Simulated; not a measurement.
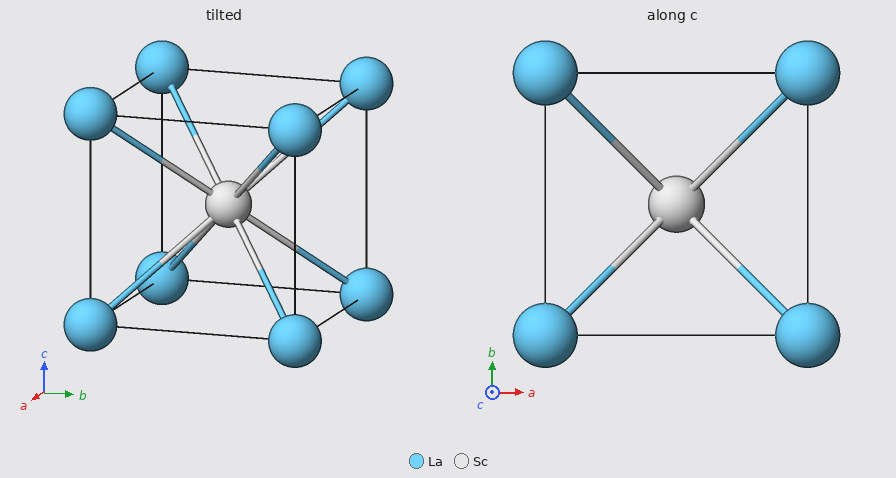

Ball-and-stick representation of a periodic structure, projected slightly off an axis and along the c axis. Atoms at the boundary of the conventional unit cell (the box) are drawn once for each face, edge or corner they touch.

LaSc, caesium chloride (CsCl, B2) type, space group Pm-3m (No. 221), a = 3.948 Å, b = 3.948 Å, c = 3.948 Å, α = 90.00°, β = 90.00°, γ = 90.00°. Provenance: a structure type filled with these elements by a generator (whether the compound takes this form wasn't checked). Earlier steps of the study may have refined or changed the cell and positions. It was run through an electronic-structure code as a DFT input.

This one geometry was computed with an electronic-structure code (DFT, plane waves, PAW) at three levels of theory: PBEsol, r2SCAN and PBE.

### Which level gives the highest pressure at this volume, and what does that say about its equilibrium volume?

Highest: r2SCAN (0.2 GPa) and PBE (0.0 GPa), which points to the largest equilibrium volume. Lowest, with the smallest volume: PBEsol (-2.2 GPa). Levels within 0.5 GPa of each other can't be told apart.

### How does the band gap change with the level of theory?

All levels give a metal.

### Collect the results in a table.

| level | cutoff (eV) | k-mesh of the run's cell | gap (eV) | pressure (GPa) |
| --- | --- | --- | --- | --- |
| PBEsol | 420 | 14×14×14 | metal | -2.2 |
| r2SCAN | 500 | 14×14×14 | metal | 0.2 |
| PBE | 420 | 14×14×14 | metal | 0.0 |

Gaps are taken on the k-mesh, the band path or extra points of each run.

Wall times with 2 atoms in the input: PBEsol single point, 20 s; PBE single point, 22 s; r2SCAN single point, 34 s. They ran on one thread of Intel Xeon Platinum 8375C (Ice Lake). Launch command: `dft run input.yaml --threads 1 --pin off --max-ram 2048MiB --backend cpu --events-out ev --progress --plain --runs-dir out`. Each time covers all that its run computed. The hosts were shared with other jobs. The program was a development build.
